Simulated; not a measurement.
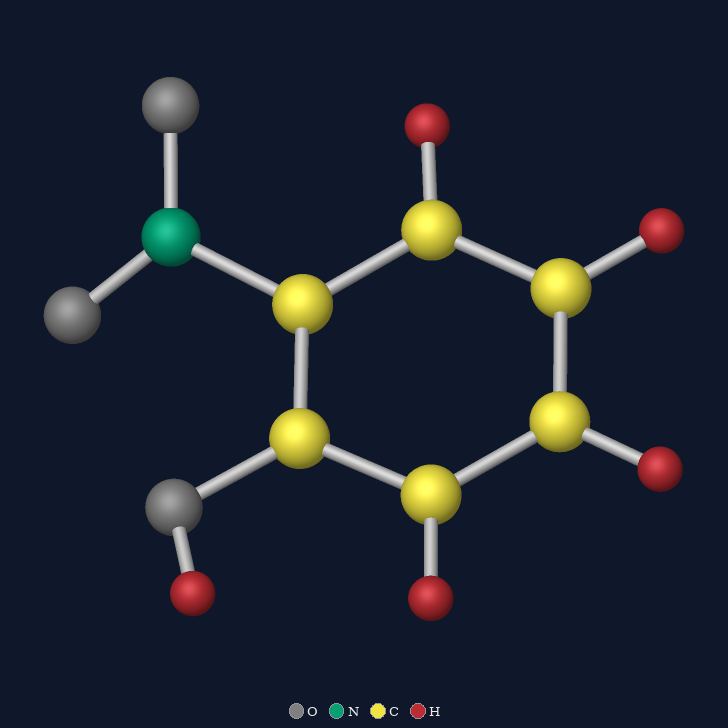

Harmonic vibrations computed with RKS PBE0-D4/def2-TZVP at a stationary point of the same level.

Q: Minimum or transition state?

A: A minimum: no imaginary frequency, and the lowest mode lies at 46 cm⁻¹.

Q: How many vibrational modes are there, and where do they lie?

A: 39 modes: 46, 132, 238, 244, 364, 388, 404, 452, 536, 561, 583, 679, 710, 764, 807, 846, 861, 894, 962, 973, 1076, 1111, 1176, 1185, 1200, 1320, 1342, 1392, 1438, 1502, 1546, 1651, 1663, 1698, 3178, 3206, 3223, 3240, 3846 cm⁻¹.

The PBE0-D4/def2-TZVP vibrational analysis behind this (15 atoms in its input) needed 8 min (wall time) on one NVIDIA H100 GPU, with 2 threads of AMD EPYC 7R13. The host and GPU were shared, and the program was a development build.
